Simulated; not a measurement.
# Molecular dynamics of BNH3Cl (part 1 of 2)

BNH3Cl, computed with RKS PBE0-D4/def2-SVP.

One setting was made poor on purpose. It belongs to a series of runs on one base structure; here: dynamics from the start.

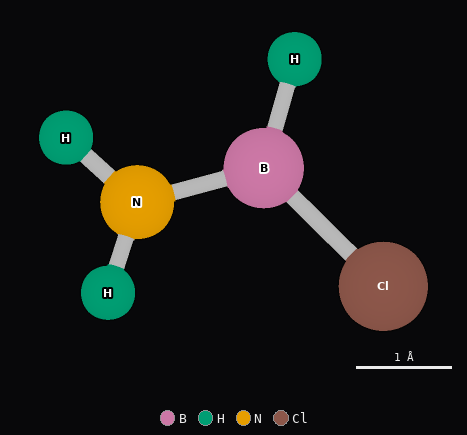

The starting structure (ball-and-stick view, seen on its broad side). Bond lengths as drawn: B–Cl 1.77 Å, B–H 1.20 Å, B–N 1.39 Å and H–N 1.01 Å.

The input
```yaml
crystal:
  periodic: [false, false, false]
  atoms:
    - { symbol: B, position_ang: [0.051773, -0.062701, -0.059819] }
    - { symbol: H, position_ang: [-0.024324, -0.568923, 1.030607] }
    - { symbol: "N", position_ang: [1.254359, -0.010312, -0.746929] }
    - { symbol: H, position_ang: [2.110218, -0.390825, -0.365796] }
    - { symbol: H, position_ang: [1.351539, 0.407586, -1.66395] }
    - { symbol: Cl, position_ang: [-1.409465, 0.625174, -0.789112] }
basis:
  gaussian: { orbitals: def2-SVP }
hamiltonian:
  xc: pbe0
  dispersion: d4
md:
  timestep: 2.5
  n_steps: 40
  ensemble: nvt_langevin
  temperature: 1000.0
  initial_velocities: maxwell_boltzmann
  seed: 198276
  friction: 0.001
```

Launched with:
```bash
dft run input.yaml --threads 1 --pin off --max-ram 2048MiB --backend cpu --events-out ev --progress --plain --runs-dir out
```

The program's output
```
Engine: dft, aarch64-unknown-linux-gnu
Functional definition: PBE0
  parameter a = 0.25
  parameter kappa = 0.804
  parameter beta = 0.06672455060314922
  exchange = (1 - a)*pbe_x(kappa = kappa, mu = beta*pi^2/3) + a*exact_x
  correlation = pbe_c(beta = beta)
658 factors; integrals over basis functions are off by at most 3.0e-4 eV
mean field evaluation 1: about -14723.6222 eV, gradient 4.5e1 eV
mean field evaluation 2: about -14718.9536 eV, gradient 6.3e1 eV
mean field evaluation 4: about -14727.8108 eV, gradient 1.6e0 eV
mean field evaluation 8: about -14727.8195 eV, gradient 1.2e-2 eV
mean field -14727.81950447 eV, -541.2373839146 hartree, gradient 1.4e-5 eV, S^2 0.000000; 0 other end points of the search recorded, 0 dependent functions left out
the calculation of the forces begins
reference -14727.81952440 eV, -541.2373846471 hartree; 16, 16 occupied and 45, 45 virtual orbitals, 658 factors
md step     0: t =     0.00 fs  T =   833.3 K  F+E_penalty+E_count = -14727.88875754 eV  E_kin = 0.646300 eV  (22 SCF iters)
these checks for a lower state are left out or cut short: starts, cluster_reference, orbital_swaps, neighbouring_geometries, increment
658 factors; integrals over basis functions are off by at most 2.9e-4 eV
mean field evaluation 16: about -14727.1361 eV, gradient 1.6e-1 eV
mean field -14727.13697474 eV, -541.2123014099 hartree, gradient 1.8e-5 eV, S^2 0.000000; 0 other end points of the search recorded, 0 dependent functions left out
[... from here on the field's lines of each further geometry are left out, up to the last ...]
md step     1: t =     2.50 fs  T =   732.7 K  F+E_penalty+E_count = -14727.20657570 eV  E_kin = 0.568232 eV  (26 SCF iters, 7 dispersion substeps)
md step     2: t =     5.00 fs  T =   848.9 K  F+E_penalty+E_count = -14726.50375623 eV  E_kin = 0.658375 eV  (27 SCF iters, 7 dispersion substeps)
md step     3: t =     7.50 fs  T =   720.9 K  F+E_penalty+E_count = -14726.44787069 eV  E_kin = 0.559109 eV  (24 SCF iters, 7 dispersion substeps)
md step     4: t =    10.00 fs  T =  1162.5 K  F+E_penalty+E_count = -14727.04126270 eV  E_kin = 0.901612 eV  (27 SCF iters, 7 dispersion substeps)
md step     5: t =    12.50 fs  T =  3780.8 K  F+E_penalty+E_count = -14724.76165573 eV  E_kin = 2.932242 eV  (28 SCF iters, 9 dispersion substeps)
md step     6: t =    15.00 fs  T = 12744.9 K  F+E_penalty+E_count = -14721.77567712 eV  E_kin = 9.884421 eV  (35 SCF iters, 15 dispersion substeps)
md step     7: t =    17.50 fs  T =  9799.3 K  F+E_penalty+E_count = -14720.46426696 eV  E_kin = 7.599973 eV  (41 SCF iters, 21 dispersion substeps)
md step     8: t =    20.00 fs  T =  8676.6 K  F+E_penalty+E_count = -14719.41973969 eV  E_kin = 6.729258 eV  (35 SCF iters, 21 dispersion substeps)
md step     9: t =    22.50 fs  T =  8472.8 K  F+E_penalty+E_count = -14717.67568308 eV  E_kin = 6.571185 eV  (33 SCF iters, 21 dispersion substeps)
md step    10: t =    25.00 fs  T =  7951.7 K  F+E_penalty+E_count = -14717.42656398 eV  E_kin = 6.167058 eV  (34 SCF iters, 21 dispersion substeps)
md step    11: t =    27.50 fs  T =  9428.5 K  F+E_penalty+E_count = -14719.22337233 eV  E_kin = 7.312343 eV  (35 SCF iters, 21 dispersion substeps)
md step    12: t =    30.00 fs  T = 94645.9 K  F+E_penalty+E_count = -14705.26144438 eV  E_kin = 73.403567 eV  (40 SCF iters, 21 dispersion substeps)
md step    13: t =    32.50 fs  T = 404381.7 K  F+E_penalty+E_count = -14710.49573615 eV  E_kin = 313.622301 eV  (125 SCF iters, 43 dispersion substeps)
md step    14: t =    35.00 fs  T = 402057.3 K  F+E_penalty+E_count = -14708.90729579 eV  E_kin = 311.819531 eV  (39 SCF iters, 55 dispersion substeps)
md step    15: t =    37.50 fs  T = 405569.5 K  F+E_penalty+E_count = -14711.68347265 eV  E_kin = 314.543458 eV  (38 SCF iters, 55 dispersion substeps)
md step    16: t =    40.00 fs  T = 398596.8 K  F+E_penalty+E_count = -14708.36686105 eV  E_kin = 309.135710 eV  (73 SCF iters, 55 dispersion substeps)
md step    17: t =    42.50 fs  T = 396050.1 K  F+E_penalty+E_count = -14708.73674773 eV  E_kin = 307.160610 eV  (77 SCF iters, 55 dispersion substeps)
md step    18: t =    45.00 fs  T = 395356.2 K  F+E_penalty+E_count = -14708.98295546 eV  E_kin = 306.622481 eV  (52 SCF iters, 55 dispersion substeps)
md step    19: t =    47.50 fs  T = 392561.5 K  F+E_penalty+E_count = -14708.41656613 eV  E_kin = 304.454994 eV  (46 SCF iters, 55 dispersion substeps)
md step    20: t =    50.00 fs  T = 388922.6 K  F+E_penalty+E_count = -14706.94999193 eV  E_kin = 301.632841 eV  (48 SCF iters, 55 dispersion substeps)
md step    21: t =    52.50 fs  T = 384627.8 K  F+E_penalty+E_count = -14705.81703407 eV  E_kin = 298.301914 eV  (55 SCF iters, 55 dispersion substeps)
md step    22: t =    55.00 fs  T = 383481.5 K  F+E_penalty+E_count = -14705.55809729 eV  E_kin = 297.412910 eV  (111 SCF iters, 55 dispersion substeps)
md step    23: t =    57.50 fs  T = 381813.5 K  F+E_penalty+E_count = -14705.48593138 eV  E_kin = 296.119249 eV  (71 SCF iters, 55 dispersion substeps)
md step    24: t =    60.00 fs  T = 379391.8 K  F+E_penalty+E_count = -14704.94940997 eV  E_kin = 294.241081 eV  (167 SCF iters, 55 dispersion substeps)
md step    25: t =    62.50 fs  T = 375932.0 K  F+E_penalty+E_count = -14704.09511665 eV  E_kin = 291.557840 eV  (103 SCF iters, 55 dispersion substeps)
md step    26: t =    65.00 fs  T = 372889.2 K  F+E_penalty+E_count = -14703.62010242 eV  E_kin = 289.197909 eV  (116 SCF iters, 55 dispersion substeps)
md step    27: t =    67.50 fs  T = 372439.4 K  F+E_penalty+E_count = -14703.82263816 eV  E_kin = 288.849125 eV  (122 SCF iters, 55 dispersion substeps)
md step    28: t =    70.00 fs  T = 370272.6 K  F+E_penalty+E_count = -14704.00826891 eV  E_kin = 287.168580 eV  (81 SCF iters, 55 dispersion substeps)
md step    29: t =    72.50 fs  T = 366542.9 K  F+E_penalty+E_count = -14703.71334286 eV  E_kin = 284.275976 eV  (80 SCF iters, 55 dispersion substeps)
md step    30: t =    75.00 fs  T = 363731.2 K  F+E_penalty+E_count = -14703.12383443 eV  E_kin = 282.095344 eV  (73 SCF iters, 55 dispersion substeps)
md step    31: t =    77.50 fs  T = 361181.4 K  F+E_penalty+E_count = -14702.90614660 eV  E_kin = 280.117829 eV  (118 SCF iters, 55 dispersion substeps)
md step    32: t =    80.00 fs  T = 359582.1 K  F+E_penalty+E_count = -14703.25615982 eV  E_kin = 278.877505 eV  (429 SCF iters, 55 dispersion substeps)
md step    33: t =    82.50 fs  T = 358132.0 K  F+E_penalty+E_count = -14703.48483263 eV  E_kin = 277.752827 eV  (80 SCF iters)
md step    34: t =    85.00 fs  T = 355167.2 K  F+E_penalty+E_count = -14703.33940678 eV  E_kin = 275.453460 eV  (79 SCF iters)
md step    35: t =    87.50 fs  T = 353920.6 K  F+E_penalty+E_count = -14702.98028204 eV  E_kin = 274.486676 eV  (81 SCF iters)
md step    36: t =    90.00 fs  T = 352804.3 K  F+E_penalty+E_count = -14703.14493280 eV  E_kin = 273.620867 eV  (118 SCF iters)
md step    37: t =    92.50 fs  T = 350640.3 K  F+E_penalty+E_count = -14703.63343569 eV  E_kin = 271.942588 eV  (121 SCF iters)
md step    38: t =    95.00 fs  T = 349321.9 K  F+E_penalty+E_count = -14703.76717773 eV  E_kin = 270.920118 eV  (123 SCF iters)
md step    39: t =    97.50 fs  T = 347550.4 K  F+E_penalty+E_count = -14703.55287654 eV  E_kin = 269.546186 eV  (116 SCF iters)
the calculation of the forces begins
reference -14703.41917584 eV, -540.3406883765 hartree; 16, 16 occupied and 45, 45 virtual orbitals, 643 factors
643 factors; integrals over basis functions are off by at most 6.7e-4 eV
mean field evaluation 704: about -14581.7699 eV, gradient 9.9e1 eV
mean field -14703.41911828 eV, -540.3406862614 hartree, gradient 3.8e-8 eV, S^2 0.000000; 4 other end points of the search recorded, 0 dependent functions left out
the calculation of the forces begins
reference -14703.41917584 eV, -540.3406883765 hartree; 16, 16 occupied and 45, 45 virtual orbitals, 643 factors
md step    40: t =   100.00 fs  T = 346087.1 K  F+E_penalty+E_count = -14703.44479166 eV  E_kin = 268.411345 eV  (224 SCF iters)
```

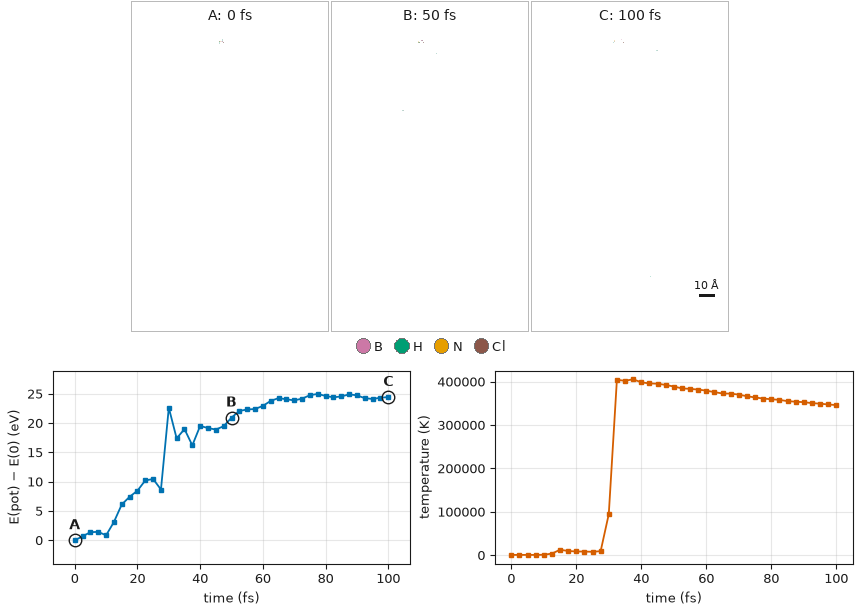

Frames of the molecular dynamics (ball-and-stick, seen at a tilt) above the curves, on which the letters mark them. The trajectory kept here has 41 frames over 100 fs. The temperature starts at 833 K, ranges from 721 to 405569 K and averages 365449 K over the second half. The potential energy ends 24.444 eV above its first value. After an unweighted best fit of the last frame on the first, the root-mean-square displacement is 61.12 Å, and H4 has moved furthest (134.53 Å).

```
Total energy: -14703.44484922 eV, -540.3416318560 hartree
Atom 0 at    -4.182159    -0.598097     1.095939 Å, force     1.078699     1.407172    -1.485300 eV/Å
Atom 1 at    -0.960929    -1.739314     5.297500 Å, force    -3.568584    -2.686055    -0.345261 eV/Å
Atom 2 at    -1.974326    -2.499173     5.196988 Å, force     3.557220     2.704690     0.313119 eV/Å
Atom 3 at   145.029282    -0.616659   -72.043922 Å, force    -0.000068     0.000010     0.000022 eV/Å
Atom 4 at    -3.501513    16.458541   -22.322041 Å, force     0.000066    -0.000011    -0.000024 eV/Å
Atom 5 at    -2.765585     1.285422    -0.903270 Å, force    -1.067333    -1.425805     1.517444 eV/Å
Dipole moment:    -0.401275    -0.509485     0.824599 e Å
```

Trajectory as extended XYZ (Å, eV, eV/Å), 41 frames, from step=0 to step=40
```
6
Properties=species:S:1:pos:R:3:forces:R:3 step=0 time_fs=0.0 energy=-14727.88876 temperature=833.3
B     0.0518   -0.0627   -0.0598   -0.0081  -0.0006   0.0059
H    -0.0243   -0.5689    1.0306    0.0055   0.0017  -0.0061
N     1.2544   -0.0103   -0.7469    0.0175  -0.0019  -0.0047
H     2.1102   -0.3908   -0.3658   -0.0052  -0.0017   0.0055
H     1.3515    0.4076   -1.6640   -0.0103   0.0019   0.0017
Cl   -1.4095    0.6252   -0.7891    0.0007   0.0006  -0.0023
6
Properties=species:S:1:pos:R:3:forces:R:3 step=1 time_fs=2.5 energy=-14727.20658 temperature=732.7
B     0.0333   -0.1018   -0.0395    1.0047   1.4027  -2.9297
H    -0.0941   -0.5769    0.9756    0.0477  -1.0094   1.9225
N     1.2409    0.0052   -0.7689   -4.1338  -2.3506   6.3997
H     2.0795   -0.3177   -0.4621    2.9574  -1.5236   1.7803
H     1.3852    0.3723   -1.5747    0.3435   3.4882  -7.1653
Cl   -1.3967    0.6302   -0.7841   -0.2196  -0.0073  -0.0075
6
Properties=species:S:1:pos:R:3:forces:R:3 step=2 time_fs=5.0 energy=-14726.50376 temperature=848.9
B     0.0208   -0.1322   -0.0345    0.2765   0.8212  -1.1716
H    -0.1647   -0.6423    1.0307    0.4693  -0.2382   0.1352
N     1.2086    0.0103   -0.7630    4.9096   0.6575  -3.2978
H     2.2262   -0.3392   -0.4458   -3.4218   0.8923  -0.6462
H     1.4395    0.5427   -1.9038   -1.6988  -2.1880   5.0533
Cl   -1.3840    0.6360   -0.7791   -0.5349   0.0553  -0.0729
6
Properties=species:S:1:pos:R:3:forces:R:3 step=3 time_fs=7.5 energy=-14726.44787 temperature=720.9
B     0.0107   -0.1568   -0.0368    0.1613   0.2774   0.1210
H    -0.2112   -0.7163    1.0962    0.8171   0.5148  -1.4456
N     1.1977    0.0173   -0.7719    3.1443   1.0900  -3.4047
H     2.1616   -0.3102   -0.4623   -1.9020   0.4223  -0.3715
H     1.3928    0.5839   -1.9272   -1.4575  -2.3806   5.1772
Cl   -1.3724    0.6427   -0.7741   -0.7632   0.0761  -0.0765
6
Properties=species:S:1:pos:R:3:forces:R:3 step=4 time_fs=10.0 energy=-14727.04126 temperature=1162.5
B     0.0028   -0.1796   -0.0393    0.8572   0.4654  -0.2784
H    -0.2102   -0.7572    1.0800    0.7581   0.5094  -1.4161
N     1.2010    0.0292   -0.7955   -8.7658   0.8726   0.7504
H     1.9813   -0.2600   -0.5050    8.3612  -3.2379   3.1436
H     1.2595    0.4886   -1.6417   -0.3327   1.3263  -2.1606
Cl   -1.3628    0.6490   -0.7697   -0.8779   0.0643  -0.0389
6
Properties=species:S:1:pos:R:3:forces:R:3 step=5 time_fs=12.5 energy=-14724.76166 temperature=3780.8
B     0.0001   -0.2008   -0.0436    1.2464   1.0996  -1.4641
H    -0.1664   -0.7651    0.9803    0.2891  -0.4302   0.3659
N     1.1657    0.0439   -0.8156    5.0692 -14.2976  21.3334
H     2.2979   -0.4026   -0.3620   -4.9771   2.1860  -2.4929
H     1.1062    0.4757   -1.4839   -0.6068  11.3247 -17.6904
Cl   -1.3549    0.6554   -0.7659   -1.0208   0.1175  -0.0520
6
Properties=species:S:1:pos:R:3:forces:R:3 step=6 time_fs=15.0 energy=-14721.77568 temperature=12744.9
B     0.0044   -0.2166   -0.0561   -0.5080   1.8708  -2.0966
H    -0.1062   -0.7990    0.9066   -0.0616  -1.2495   1.8028
N     1.1498   -0.0043   -0.7434    6.0252  -0.3757  -1.0228
H     2.3143   -0.4131   -0.3715   -4.8804   1.8814  -1.9248
H     0.9166    1.1449   -2.3807    0.4347  -2.1871   3.1984
Cl   -1.3488    0.6629   -0.7629   -1.0100   0.0601   0.0430
6
Properties=species:S:1:pos:R:3:forces:R:3 step=7 time_fs=17.5 energy=-14720.46427 temperature=9799.3
B     0.0073   -0.2215   -0.0789   -1.5987   0.5844   0.1764
H    -0.0507   -0.9088    0.9461   -0.1249   0.1115  -0.2671
N     1.1579   -0.0539   -0.6752   -1.5474   0.9921  -1.5361
H     2.0428   -0.3158   -0.4986    4.3201  -0.9655   0.3357
H     0.7556    1.6890   -3.0886    0.1019  -0.7421   1.0820
Cl   -1.3449    0.6697   -0.7597   -1.1510   0.0196   0.2091
6
Properties=species:S:1:pos:R:3:forces:R:3 step=8 time_fs=20.0 energy=-14719.41974 temperature=8676.6
B     0.0035   -0.2227   -0.1005   -2.5314  -0.6473   1.9854
H     0.0010   -1.0105    0.9715   -0.3369   0.8698  -1.1728
N     1.1582   -0.0987   -0.6137   -3.8698   1.4393  -1.1669
H     2.0322   -0.2844   -0.6011    7.9127  -1.5131  -0.1646
H     0.6037    2.1879   -3.7316    0.0272  -0.2600   0.3747
Cl   -1.3425    0.6751   -0.7557   -1.2018   0.1113   0.1443
6
Properties=species:S:1:pos:R:3:forces:R:3 step=9 time_fs=22.5 energy=-14717.67568 temperature=8472.8
B    -0.0128   -0.2280   -0.1114   -4.2581  -1.4334   3.2246
H     0.0334   -1.0608    0.9272   -0.5731   0.8263  -0.9425
N     1.1409   -0.1368   -0.5571   12.4970  -0.4537  -3.2616
H     2.4958   -0.3451   -0.7134   -6.3772   0.8561   0.8650
H     0.4578    2.6687   -4.3511    0.0064  -0.1026   0.1474
Cl   -1.3413    0.6803   -0.7518   -1.2951   0.3073  -0.0329
6
Properties=species:S:1:pos:R:3:forces:R:3 step=10 time_fs=25.0 energy=-14717.42656 temperature=7951.7
B    -0.0513   -0.2415   -0.1034   -0.2130  -0.8023   1.0321
H     0.0241   -1.0633    0.8278   -0.7601   0.0466   0.1193
N     1.1776   -0.1769   -0.5136    8.7077  -0.3324  -2.3518
H     2.5784   -0.3477   -0.7761   -6.3783   0.6406   1.3209
H     0.3178    3.1377   -4.9646    0.0057  -0.0485   0.0680
Cl   -1.3418    0.6853   -0.7479   -1.3620   0.4961  -0.1884
6
Properties=species:S:1:pos:R:3:forces:R:3 step=11 time_fs=27.5 energy=-14719.22337 temperature=9428.5
B    -0.0896   -0.2598   -0.0896    4.4794   0.5349  -1.7955
H    -0.0348   -1.0633    0.7317   -0.8872  -1.4076   1.7076
N     1.2527   -0.2178   -0.4795    0.1155   0.2104  -0.4413
H     2.2836   -0.3084   -0.7572   -2.5117   0.1068   0.7614
H     0.1816    3.5965   -5.5729    0.0054  -0.0284   0.0389
Cl   -1.3441    0.6912   -0.7435   -1.2015   0.5841  -0.2712
6
Properties=species:S:1:pos:R:3:forces:R:3 step=12 time_fs=30.0 energy=-14705.26144 temperature=94645.9
B    -0.1028   -0.2759   -0.0866    6.7011  -0.7954  -1.0858
H    -0.1492   -1.1510    0.7381   -0.8472  -0.2332   0.4766
N     1.3286   -0.2568   -0.4467  -101.0276   1.5711  46.3226
H     1.8464   -0.2605   -0.6942   95.8800  -1.0286 -45.5124
H     0.0498    4.0494   -6.1740    0.0044  -0.0202   0.0274
Cl   -1.3483    0.6990   -0.7397   -0.7107   0.5063  -0.2285
```

Cost: the PBE0-D4/def2-SVP dynamics run behind this (6 atoms in its input) took 65 s on one thread of Arm Neoverse V2, with a peak memory of 0.12 GiB. The host was shared, and the program was a development build.
